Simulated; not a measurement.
# Simulated STM of Pt(111)-(2x1)-Ge surface alloy

Aim: Tersoff-Hamann images and vacuum spectra of Pt(111)-(2x1)-Ge surface alloy.

Program: an electronic-structure code. Level of theory: plane-wave DFT, r2SCAN, built-in PAW, in the first sound run; inputs show where later runs differ. Results are calculated unless marked as measured.

**1. Starting point**

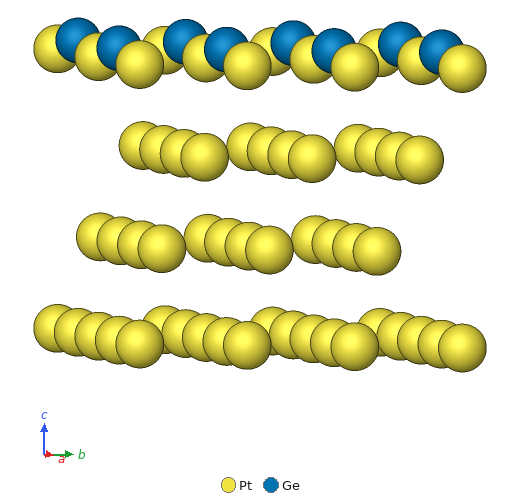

The cell as given, from the side, with the c axis up (platinum yellow, germanium blue). 2×3×1 cells are drawn. Some periodic images of atoms are drawn too.

The cell holds 8 atoms: 7 Pt and 1 Ge. Its edges and angles: a = 5.544 Å, b = 2.772 Å, c = 24.090 Å, α = 90.0°, β = 90.0°, γ = 60.0°. Vacuum lies along c.

**2. Relaxing the slab**

The structure is relaxed first, because levels and dipoles at a surface follow the positions of the outer atoms.

input.yaml reads:

```yaml
crystal:
  lattice:
    - [5.5437171645, 0.0, 0.0]
    - [1.3859292911, 2.4004999479, 0.0]
    - [0.0, 0.0, 24.0896391657]
  atoms:
    - { symbol: Pt, position: [0.0, 0.0, 0.3528487887] }
    - { symbol: Pt, position: [0.5, 0.0, 0.3528487887] }
    - { symbol: Pt, position: [0.16666667, 0.33333333, 0.446798434] }
    - { symbol: Pt, position: [0.66666667, 0.33333333, 0.446798434] }
    - { symbol: Pt, position: [0.33333333, 0.66666667, 0.5407480793] }
    - { symbol: Pt, position: [0.83333333, 0.66666667, 0.5407480793] }
    - { symbol: Pt, position: [0.0, 0.0, 0.6346977246] }
    - { symbol: Ge, position: [0.5, 0.0, 0.6471512113] }
kpoints:
  mp_grid: { grid: [6, 11, 1] }
hamiltonian:
  xc: r2scan
scf:
  occupations: { method: fermi_dirac, width: 0.1 }
  convergence: { dr2_threshold: 1.0e-08 }
efield:
  axis: 3
  dipole_correction: true
  ramp_position: 0.97
  ramp_width: 0.06
relax:
  f_tol: 0.015
  max_steps: 90
  constraints: [{ sites: [0, 1, 2, 3] }]
output:
  write_potential: true
  write_density: true
  volumetric_format: npy
```

Launch:

```
> dft run input.yaml --threads 4 --pin off --max-ram 6144MiB --backend cpu --events-out ev --progress --plain --runs-dir out
```

Numbers of over 12 decimals in the logs are rounded to 6 here.

What it wrote:

```text
Warning: crystal.symmetry: narrowed to the stabiliser of the k-point mesh — unitary ops 2 → 1; excluded 1 operation that carries a point of the 6×11×1 mesh (shift [0, 0, 0]) off the mesh (the run samples exactly the mesh kpoints.mp_grid names, as under crystal.symmetry.detect: false, and its converged state has the mesh's symmetry, not the crystal's; ε∞, the Born charges and the force constants of a linear response (`dielectric:` by the response, `phonons.method: dfpt`) are averaged over those of the crystal's operations that the state keeps within a tolerance, where `mesh_tensors`, `unaveraged_element` or `gamma_mean_max_change_ev_ang2` stands beside them; [rest of the remark cut]
Engine: dft, aarch64-unknown-linux-gnu
Pseudopotentials: kind: paw
Pseudopotential: Pt, paw, valence charge 18, recommended cutoff 500 eV (meta_gga), Pt.paw
Pseudopotential: Ge, paw, valence charge 14, recommended cutoff 500 eV (meta_gga), Ge.paw
Functional definition: r2SCAN
  parameter k0 = 0.174
  parameter k1 = 0.065
  parameter a1 = 4.9479
  exchange = r2scan_x(k0 = k0, k1 = k1, a1 = a1)
  correlation = r2scan_c
Crystal: 8 atoms, lattice volume = 320.578 Å³
Basis set: ecut = 500 eV, 8057 PW (Γ), exchange–correlation on 180×96×720 points (64 copies of the dense FFT grid, shifted against one another)
Bands: 84, of which v1, the nominal top of the filled ones, is band 70 counted from 1 (69 counted from 0)
Symmetry: 1 space group operations
k-points: 34 of 66 (time reversal used)
Non-local potential: Pt, projectors of the file, l = 0: 3, l = 1: 2, l = 2: 2, l = 3: 1
Non-local potential: Ge, projectors of the file, l = 0: 2, l = 1: 2, l = 2: 3, l = 3: 1
PAW form: soft (Blöchl's): semilocal exchange-correlation on the pseudo side does not see the compensation charge
PAW frozen core: Pt, regenerated for the run's functional (the file was generated under x = pbe(κ = 0.804, μ = 0.219515), c = pbe(β = 0.066725))
PAW frozen core: Ge, regenerated for the run's functional (the file was generated under x = pbe(κ = 0.804, μ = 0.219515), c = pbe(β = 0.066725))
PAW one-centre angular grid: Pt, 590 points (default); XC on 160 Gauss nodes
PAW one-centre angular grid: Ge, 590 points (default); XC on 160 Gauss nodes
Initial density: superposition of atomic densities (neutral atoms: chi_scale 0, normalization atom), corrected by the library's trained network
Initial wavefunctions: pseudopotential atomic-orbital guess
Functional: x = r2scan, c = r2scan; τ floored in thin density (d = 2e-4 eV/Å³)
SCF iter   1: F=—  HF=-92058.566413 eV  |F-HF|=—  |Δ(HF+E_count)|=         —  Δρ=1.08e-2  dr2=9.39e-1  dr2_τ=8.82e-2  ethr=1.77e-3  p=0.076 e·Å  D=4.27e-2 V/Å  ΔV_dip=-1.03 eV  dr2_dipole=1.58e-1  V_vac-E_F(+/−)=4.63/5.66 eV  ⟨swp⟩=8.0  Hψ=12347  notcnv=0  defer=71
efield: sawtooth ramp at fractional position 0.9700 (set: `efield.ramp_position`, or a place that a band, a saddle search or an elastic batch's reference lends), width 0.0600; the density the first Hamiltonian is built on has a dipole p = 0.076 e·Å; the dipole correction subtracts the counter field D = 4.27e-2 V/Å, which shifts the + side's vacuum level by -1.03 eV against the − side's; the planar-averaged density in the ramp window peaks in size at 1.5e-5 e/Å³
preconditioner: auto → LDOS  [metal: Δε(μ)=0.003 eV  Ē_g=10.238 eV  σ=0.100 eV  W_gap=0.01  n_scr=58 (ndim 8)  ℏωp=19.0 eV  f_vac=0.564  D(μ)=10.15/eV (n_scr^D=58)  β→1.0]
SCF iter   2: F=—  HF=-92058.631676 eV  |F-HF|=—  |Δ(HF+E_count)|=   6.53e-2  Δρ=8.40e-3  dr2=2.74e-1  dr2_τ=3.59e-2  ethr=6.71e-4  p=0.069 e·Å  D=3.90e-2 V/Å  ΔV_dip=-0.94 eV  dr2_dipole=1.94e-2  V_vac-E_F(+/−)=4.71/5.65 eV  ⟨swp⟩=2.5  Hψ=5105  notcnv=0  defer=134
SCF iter   3: F=—  HF=-92058.573668 eV  |F-HF|=—  |Δ(HF+E_count)|=   5.80e-2  Δρ=1.96e-3  dr2=7.95e-2  dr2_τ=3.03e-3  ethr=1.96e-4  p=0.077 e·Å  D=4.32e-2 V/Å  ΔV_dip=-1.04 eV  dr2_dipole=1.01e-2  V_vac-E_F(+/−)=4.65/5.69 eV  ⟨swp⟩=3.0  Hψ=6629  notcnv=0  defer=134
SCF iter   4: F=—  HF=-92058.570314 eV  |F-HF|=—  |Δ(HF+E_count)|=   3.35e-3  Δρ=1.05e-3  dr2=1.09e-2  dr2_τ=2.56e-4  ethr=5.68e-5  p=0.076 e·Å  D=4.28e-2 V/Å  ΔV_dip=-1.03 eV  dr2_dipole=1.50e-3  V_vac-E_F(+/−)=4.70/5.73 eV  ⟨swp⟩=1.7  Hψ=3003  notcnv=0  defer=134
SCF iter   5: F=—  HF=-92058.569980 eV  |F-HF|=—  |Δ(HF+E_count)|=   3.34e-4  Δρ=3.28e-4  dr2=1.11e-3  dr2_τ=2.31e-5  ethr=7.79e-6  p=0.075 e·Å  D=4.24e-2 V/Å  ΔV_dip=-1.02 eV  dr2_dipole=1.39e-4  V_vac-E_F(+/−)=4.69/5.71 eV  ⟨swp⟩=2.4  Hψ=3823  notcnv=0  defer=134
SCF iter   6: F=—  HF=-92058.570003 eV  |F-HF|=—  |Δ(HF+E_count)|=   2.34e-5  Δρ=1.37e-4  dr2=1.96e-4  dr2_τ=5.03e-6  ethr=7.94e-7  p=0.075 e·Å  D=4.24e-2 V/Å  ΔV_dip=-1.02 eV  dr2_dipole=1.70e-7  V_vac-E_F(+/−)=4.69/5.71 eV  ⟨swp⟩=2.2  Hψ=3759  notcnv=0  defer=134
SCF iter   7: F=—  HF=-92058.569983 eV  |F-HF|=—  |Δ(HF+E_count)|=   2.00e-5  Δρ=7.54e-5  dr2=5.28e-5  dr2_τ=8.38e-7  ethr=1.40e-7  p=0.075 e·Å  D=4.24e-2 V/Å  ΔV_dip=-1.02 eV  dr2_dipole=4.88e-8  V_vac-E_F(+/−)=4.69/5.71 eV  ⟨swp⟩=2.1  Hψ=3805  notcnv=0  defer=134
SCF iter   8: F=—  HF=-92058.569985 eV  |F-HF|=—  |Δ(HF+E_count)|=   1.70e-6  Δρ=2.84e-5  dr2=7.39e-6  dr2_τ=1.82e-7  ethr=3.77e-8  p=0.075 e·Å  D=4.24e-2 V/Å  ΔV_dip=-1.02 eV  dr2_dipole=2.70e-8  V_vac-E_F(+/−)=4.69/5.71 eV  ⟨swp⟩=2.1  Hψ=3668  notcnv=0  defer=134
SCF iter   9: F=—  HF=-92058.570152 eV  |F-HF|=—  |Δ(HF+E_count)|=   1.67e-4  Δρ=7.23e-6  dr2=3.78e-7  dr2_τ=1.37e-8  ethr=5.28e-9  p=0.075 e·Å  D=4.24e-2 V/Å  ΔV_dip=-1.02 eV  dr2_dipole=4.07e-8  V_vac-E_F(+/−)=4.69/5.71 eV  ⟨swp⟩=2.1  Hψ=3882  notcnv=0  defer=134
SCF iter  10: F=—  HF=-92058.570152 eV  |F-HF|=—  |Δ(HF+E_count)|=   1.16e-7  Δρ=2.52e-6  dr2=3.41e-8  dr2_τ=2.35e-9  ethr=2.70e-10  p=0.075 e·Å  D=4.24e-2 V/Å  ΔV_dip=-1.02 eV  dr2_dipole=4.00e-10  V_vac-E_F(+/−)=4.69/5.71 eV  ⟨swp⟩=2.2  Hψ=4150  notcnv=0  defer=134
SCF iter  11: F=-92058.570152 eV  HF=-92058.570152 eV  |F-HF|=1.69e-9  |Δ(HF+E_count)|=   1.95e-8  Δρ=9.85e-7  dr2=4.30e-9  dr2_τ=4.05e-10  ethr=7.14e-12  p=0.075 e·Å  D=4.24e-2 V/Å  ΔV_dip=-1.02 eV  dr2_dipole=3.27e-12  V_vac-E_F(+/−)=4.69/5.71 eV  ⟨swp⟩=10.1  Hψ=20473  notcnv=0
SCF 1 converged in 11 iterations: F = -92058.570152 eV  dr2 = 4.30e-9
  greatest PAW one-centre occupation: 1.000 electrons in one spin orbital (limit 2), on the Pt atom at site 3 (counted from 0), in its partial waves of l = 0
relax step   1: F+E_penalty+E_count = -92058.57015178 eV  Δ(F+E_penalty+E_count) = +0.000e0 eV  max|allowed force component| = 8.572e-1 eV/Å  Δτ_max = 0.0000 Å  (11 SCF iters, accepted)
[...]
SCF 9 converged in 8 iterations: F = -92058.809115 eV  dr2 = 5.37e-9
relax step   9: F+E_penalty+E_count = -92058.80911547 eV  Δ(F+E_penalty+E_count) = -4.946e-5 eV  max|allowed force component| = 5.330e-3 eV/Å  Δτ_max = 0.0215 Å  (8 SCF iters, accepted)
NSCF: frozen V_eff on 34 k-points
the band table was solved once a step of the walk had ended and its energy, with any forces and stress, was formed, with the checks that follow a solve (15731 applications of the Hamiltonian). They found nothing against the state; the energy, forces and stress were not computed again (output.eigenvalues in the input reference)
iter 1 solved again at ethr=3.83e-12 eV; its pass at ethr=3.10e-3 eV (dr2=5.36e-9 eV) is discarded
SCF iter   1: F=—  HF=-92058.809115 eV  |F-HF|=—  |Δ(HF+E_count)|=         —  Δρ=9.58e-7  dr2=5.37e-9  dr2_τ=2.89e-10  ethr=3.83e-12  p=0.051 e·Å  D=2.86e-2 V/Å  ΔV_dip=-0.69 eV  dr2_dipole=4.66e-10  V_vac-E_F(+/−)=5.03/5.72 eV  ⟨swp⟩=2.2  Hψ=10049  notcnv=0
efield: sawtooth ramp at fractional position 0.9700 (kept from the solve that this one continues, or follows in the run), width 0.0600; the density the first Hamiltonian is built on has a dipole p = 0.051 e·Å; the dipole correction subtracts the counter field D = 2.86e-2 V/Å, which shifts the + side's vacuum level by -0.69 eV against the − side's; the planar-averaged density in the ramp window peaks in size at 5.2e-6 e/Å³
preconditioner: auto → LDOS  [metal: Δε(μ)=0.009 eV  Ē_g=10.363 eV  σ=0.100 eV  W_gap=0.02  n_scr=58 (ndim 8)  ℏωp=19.0 eV  f_vac=0.569  D(μ)=10.19/eV (n_scr^D=58)  β→1.0]
iter 2 met the thresholds in force, and the SCF goes on: an eigenvalue changes by 5.52 meV, over its tolerance of 3.16 meV (output.eigenvalues, Limitations)
SCF iter   2: F=-92058.809115 eV  HF=-92058.809115 eV  |F-HF|=3.33e-9  |Δ(HF+E_count)|=   6.32e-9  Δρ=7.24e-7  dr2=5.63e-9  dr2_τ=1.86e-10  ethr=3.83e-12  p=0.051 e·Å  D=2.86e-2 V/Å  ΔV_dip=-0.69 eV  dr2_dipole=2.02e-10  V_vac-E_F(+/−)=5.03/5.72 eV  ⟨swp⟩=10.0  Hψ=19763  notcnv=0
iter 3 met the thresholds in force, and the SCF goes on: an eigenvalue changes by 5.09 meV, over its tolerance of 3.16 meV (output.eigenvalues, Limitations)
SCF iter   3: F=-92058.809115 eV  HF=-92058.809115 eV  |F-HF|=1.16e-10  |Δ(HF+E_count)|=  5.82e-10  Δρ=2.96e-7  dr2=9.54e-10  dr2_τ=2.64e-11  ethr=3.83e-12  p=0.051 e·Å  D=2.86e-2 V/Å  ΔV_dip=-0.69 eV  dr2_dipole=9.82e-11  V_vac-E_F(+/−)=5.03/5.72 eV  ⟨swp⟩=7.6  Hψ=18883  notcnv=0
Mixer restart at iter 3: flushing history
SCF iter   4: F=-92058.809112 eV  HF=-92058.809116 eV  |F-HF|=3.63e-6  |Δ(HF+E_count)|=   4.40e-8  Δρ=6.75e-6  dr2=2.60e-6  dr2_τ=1.96e-8  ethr=1.00e-12  p=0.051 e·Å  D=2.87e-2 V/Å  ΔV_dip=-0.69 eV  dr2_dipole=1.05e-6  V_vac-E_F(+/−)=5.03/5.72 eV  ⟨swp⟩=3.0  Hψ=5916  notcnv=0  κ⁻¹=1.0e0(r=1)
SCF iter   5: F=-92058.809115 eV  HF=-92058.809115 eV  |F-HF|=2.95e-8  |Δ(HF+E_count)|=   4.13e-8  Δρ=1.17e-6  dr2=2.52e-8  dr2_τ=5.87e-10  ethr=1.00e-12  p=0.051 e·Å  D=2.86e-2 V/Å  ΔV_dip=-0.69 eV  dr2_dipole=4.96e-9  V_vac-E_F(+/−)=5.03/5.72 eV  ⟨swp⟩=3.3  Hψ=5287  notcnv=0  κ⁻¹=1.6e-3(r=2)
SCF iter   6: F=-92058.809115 eV  HF=-92058.809115 eV  |F-HF|=2.51e-8  |Δ(HF+E_count)|=  3.20e-10  Δρ=9.79e-7  dr2=2.53e-8  dr2_τ=4.02e-10  ethr=1.00e-12  p=0.051 e·Å  D=2.86e-2 V/Å  ΔV_dip=-0.69 eV  dr2_dipole=3.83e-10  V_vac-E_F(+/−)=5.03/5.72 eV  ⟨swp⟩=2.0  Hψ=4039  notcnv=0  κ⁻¹=3.2e-4(r=3)
SCF iter   7: F=-92058.809115 eV  HF=-92058.809115 eV  |F-HF|=2.59e-9  |Δ(HF+E_count)|=   1.05e-9  Δρ=5.07e-7  dr2=2.87e-9  dr2_τ=1.15e-10  ethr=1.00e-12  p=0.051 e·Å  D=2.86e-2 V/Å  ΔV_dip=-0.69 eV  dr2_dipole=1.39e-13  V_vac-E_F(+/−)=5.03/5.72 eV  ⟨swp⟩=7.8  Hψ=18685  notcnv=0
SCF 10 converged in 7 iterations: F = -92058.809115 eV  dr2 = 2.87e-9
NSCF: frozen V_eff on 34 k-points
the band table was solved once a step of the walk had ended and its energy, with any forces and stress, was formed, with the checks that follow a solve (12528 applications of the Hamiltonian). They found nothing against the state; the energy, forces and stress were not computed again (output.eigenvalues in the input reference)
WARN: The output density's exchange-correlation potential varies sharply where the density is thin. Do not read a vacuum level from v_tot or v_xc, or from such a field of the output density. On a cell that repeats whose density bears no net charge and no dipole along the vacuum's axis use v_es (v_loc + v_h of the components); under efield.dipole_correction with no amplitude use v_es + v_field, which holds any externa [...]
SCF converged after 7 iterations
an eigenvalue changed by more than its tolerance at an iteration that met the thresholds in force, so the SCF went on 2 times, its first undamped step at iteration 3: the last check found none over its tolerance
Free energy (F): -92058.809115 eV
Harris-Foulkes:  -92058.809115 eV  (|F-HF|=2.59e-9)
Internal energy: -92058.479561 eV  (E = F + TS)
E sigma→0 (E₀):  -92058.644338 eV
Entropy (-TS):   -0.329555 eV (-41.194 meV/atom)
Fermi energy:    4.937224 eV
Dipole field:    D = 0.028642 V/Å  (p = 0.050743 e·Å, saw-weighted, corrected)
Work function:   Φ+ = 5.0319 eV   Φ− = 5.7219 eV
Levels:          The Fermi level and band energies are counted from a zero that moves with the ramp; work functions are not
--- Per-component energies (eV) ---
  E_band       = -3497.852860
  E_kinetic    = 4573.458361
  E_local      = -226835.821537  (includes V_loc(G=0)·N_el)
  E_nonlocal   = 1835.507743
  E_hartree    = 110804.177242
  E_xc         = -1816.365501
  E_vxc        = -2426.896140  (∫ρ·V_xc dr)
  E_paw        = -68393.389226  (= ΣΔE_a)
  E_vpaw       = -2408.915038  (= ΣTr[D̂ρ^β])
  E_aug_tail   = 0.001086  (compensation charges beyond the density's cutoff)
  E_vtau       = 155.596259  (kinetic-family band-sum trace: ∫τ·v_τ [+ j·A + Jᵃ·Aᵃ] dr)
  E_efield     = 0.000727  (sawtooth field / dipole correction)
  E_vefield    = 0.873373  (∫n·V_field dr)
  E_ewald      = 87776.657773
  E_core_change = -2.706227  (= ΣΔE_core)
  E_smearing   = -0.329555  (= −TS)
  E_closure    = 0.000000  (closes the sum)
  Σ components = -92058.809115   (vs F -92058.809115, Δ=0.00e0)
--- Forces (eV/Å), atoms counted from 1 ---
  atom   1  Pt    -0.00325945     0.00314132    -0.41950098
  atom   2  Pt    -0.01053467     0.00432760    -0.24917665
  atom   3  Pt     0.14277401    -0.08382750     0.35032610
  atom   4  Pt    -0.12874342     0.07606247     0.31595701
  atom   5  Pt     0.00413578    -0.00242518     0.00534791
  atom   6  Pt    -0.00358982     0.00235652     0.00272222
  atom   7  Pt     0.00109348    -0.00055106    -0.00074075
  atom   8  Ge    -0.00187566     0.00091545    -0.00493550
  max |Σ_I F_I| component: 6.47e-7 eV/Å
--- Band table (eV; the first three rows and the last of 34) ---
  k-point 0: bands = [... 66 lower, 4.6227, 4.6285, 4.7266, 4.8584, 5.0563, 5.1531, 5.2466, 5.5885, ... 10 higher]
  k-point 1: bands = [... 66 lower, 4.1122, 4.3014, 4.6625, 4.6988, 4.8197, 4.9941, 5.2048, 6.2914, ... 10 higher]
  k-point 2: bands = [... 66 lower, 3.8241, 4.0733, 4.3571, 4.7586, 4.9848, 5.1849, 5.5406, 7.1194, ... 10 higher]
  k-point 33: bands = [... 66 lower, 4.7315, 5.0127, 5.1174, 5.8932, 6.2580, 6.8563, 7.9317, 8.3387, ... 10 higher]
--- Relaxed structure (9 steps of the walk, 9 accepted, 0 SCFs on fresh bases) ---
  F+E_penalty+E_count = -92058.80911547 eV   max|allowed force component| = 5.330e-3 eV/Å
  atoms:
    - { symbol: Pt, position: [0.0, 0.0, 0.352849] }
    - { symbol: Pt, position: [0.5, 0, 0.352849] }
    - { symbol: Pt, position: [0.166667, 0.333333, 0.446798] }
    - { symbol: Pt, position: [0.666667, 0.333333, 0.446798] }
    - { symbol: Pt, position: [0.330229, 0.669413, 0.548246] }
    - { symbol: Pt, position: [0.828129, 0.672938, 0.539189] }
    - { symbol: Pt, position: [-0.083104, 0.085081, 0.636300] }
    - { symbol: Ge, position: [0.441676, 0.057854, 0.637271] }
```

Wall time 7.7 min (4 threads of Arm Neoverse V2, shared host); peak memory 2.3 GiB; 31 min of CPU time.

The steps of the relaxation:

```tsv
step	energy less that of the first step (eV)	largest force component (eV/Å)
1	0.0000	0.8572
2	-0.1697	0.3733
3	-0.2090	0.2691
4	-0.2221	0.1531
5	-0.2318	0.0942
6	-0.2374	0.0591
7	-0.2388	0.0220
8	-0.2389	0.0070
9	-0.2390	0.0053
```

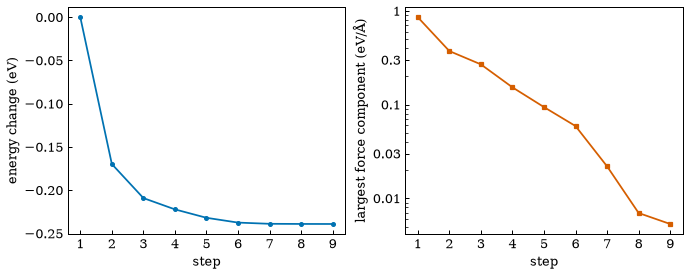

Energy and largest force along the relaxation.

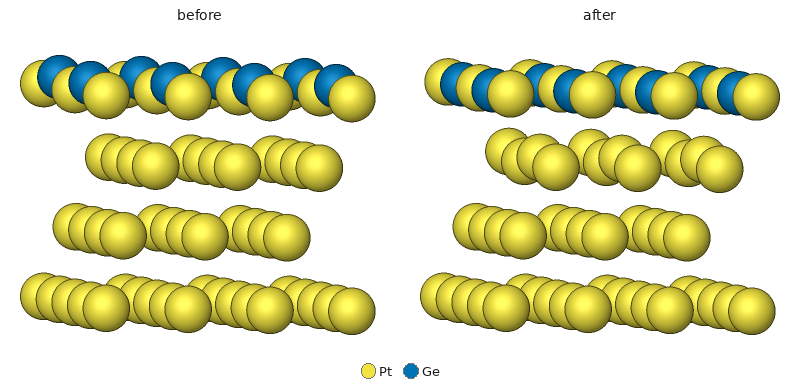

Before and after, at one scale.

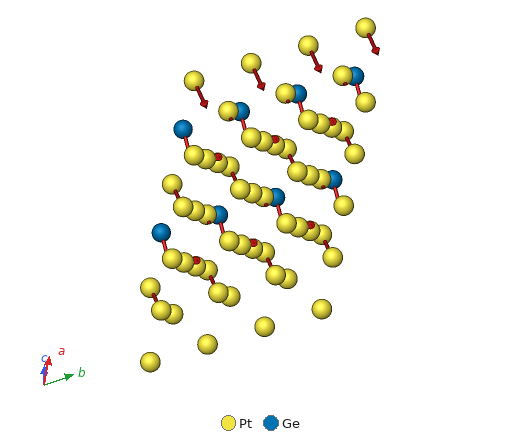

Displacements in the relaxation, exaggerated; the longest in the cell stands for 0.40 Å. 2×3×1 cells are drawn. Some periodic images of atoms are drawn too.

The atoms that moved most (Å):

```tsv
atom	dx	dy	dz	length
Pt7	-0.343	0.204	0.039	0.401
Ge8	-0.243	0.139	-0.238	0.368
Pt5	-0.013	0.007	0.181	0.181
Pt6	-0.020	0.015	-0.038	0.045
```

Numbers from this step:

| Property | Result |
| --- | --- |
| energy at zero smearing | -92058.6443 eV |
| work function, upper face | 5.032 eV |
| work function, lower face | 5.722 eV |
| dipole along the normal | 0.05074 e·Å |
| step between the vacuum levels | -0.6900 eV |

The relaxation took 9 steps and lowered the energy by 0.24 eV; the largest force on the free atoms ends at 0.0053 eV/Å.

The work function of the upper face is 5.03 eV.

(Part 1 of 3 ends here.)

[Logs are printed without paths, hosts, clocks, repeated set-up lines and the standing remarks that a program may print on its own settings, such as how far it seeks lower states.]

[Hosts, paths, dates, database ids (printed as entryN), source tags and the programs' standing remarks are cut or masked in the printed files.]
